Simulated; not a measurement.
# Single-point calculation of Y2AsN

Y2AsN (R-3m, 4 atoms in the cell), set up with DFT, r2SCAN, plane waves, PAW.

The structure was built on a prototype by a generator; it need not be a known phase. The geometry comes from this level: r2SCAN.

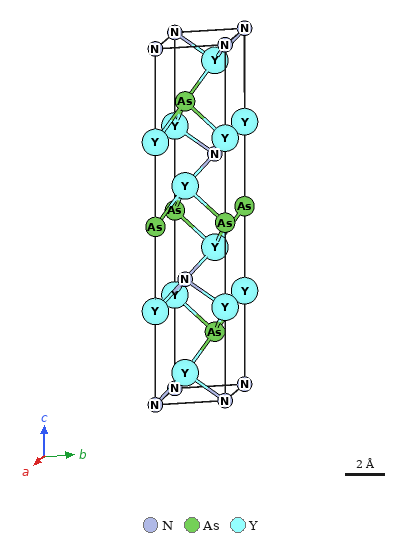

Figure 1. The input geometry (ball-and-stick view of the cell 3 times as large as that of the calculation, set on its symmetry axes, seen slightly off an axis). Near neighbours in the crystal (not all of them lie inside the picture): N has 6 Y at 2.54 Å; As has 6 Y at 2.82 Å; Y has 3 As at 2.82 Å and 3 N at 2.54 Å.

The input
```yaml
crystal:
  lattice:
    - [1.8683493353, 1.0786919917, 6.3423112172]
    - [-1.8683493353, 1.0786919917, 6.3423112172]
    - [0.0, -2.1573839834, 6.3423112172]
  atoms:
    - { symbol: "N", position: [1.0, 0.0, 0.0] }
    - { symbol: As, position: [0.5, 0.5, 0.5] }
    - { symbol: "Y", position: [0.2625107609, 0.2625107609, 0.2625107609] }
    - { symbol: "Y", position: [0.7374892391, 0.7374892391, 0.7374892391] }
kpoints:
  mp_grid: { grid: [6, 6, 6] }
hamiltonian:
  xc: r2scan
scf:
  occupations: { method: fermi_dirac, width: 0.02 }
  n_extra_bands: 5
  n_bands: 12
output:
  forces: true
  stress: true
  eigenvalues: true
```

Hardware: 4 threads of Arm Neoverse V1, 112 GiB of memory available, shared host.

Launch command:
```bash
dft run input.yaml --threads 4 --pin off --max-ram 3686MiB --backend cpu --events-out ev --progress --plain --runs-dir out
```

Output
```
Error: YAML parse error: error: line 18 column 3: unknown field `n_bands`, expected one of max_iter, algorithm, n_extra_bands, self_checks, convergence, lower_state_search, omitted_lower_state_checks, lower_solution_reach, mixing, occupations, eigensolver, initial_density, exx
  --> <input>:18:3
   |
16 |   occupations: { method: fermi_dirac, width: 0.02 }
17 |   n_extra_bands: 5
18 |   n_bands: 12
   |   ^ unknown field `n_bands`, expected one of max_iter, algorithm, n_extra_bands, self_checks, convergence, lower_state_search, omitted_lower_state_checks, lower_solution_reach, mixing, occupations, eigensolver, initial_density, exx
19 | output:
20 |   forces: true
   |
```

Outcome

```tsv
quantity	value
outcome	refused by the program
space group (tolerance 0.01 Å)	R-3m (166)
```

Some settings of this run were drawn to be unusual or wrong. The program refused the input: “YAML parse error: error: line 18 column 3: unknown field `n_bands`, expected one of max_iter, algorithm, n_extra_bands, self_checks, convergence, lower_state_search, omitted_lower_state_checks, lower_solution_reach, mixing, occupations, eigensolver, initial_density, exx --> <input>:18:3 | 16 | occupations: { method: …”

Cost: the run behind this (4 atoms in its input) lasted 0.01 s of wall time on 4 threads of Arm Neoverse V1. The machine was shared, and the program was a development build.
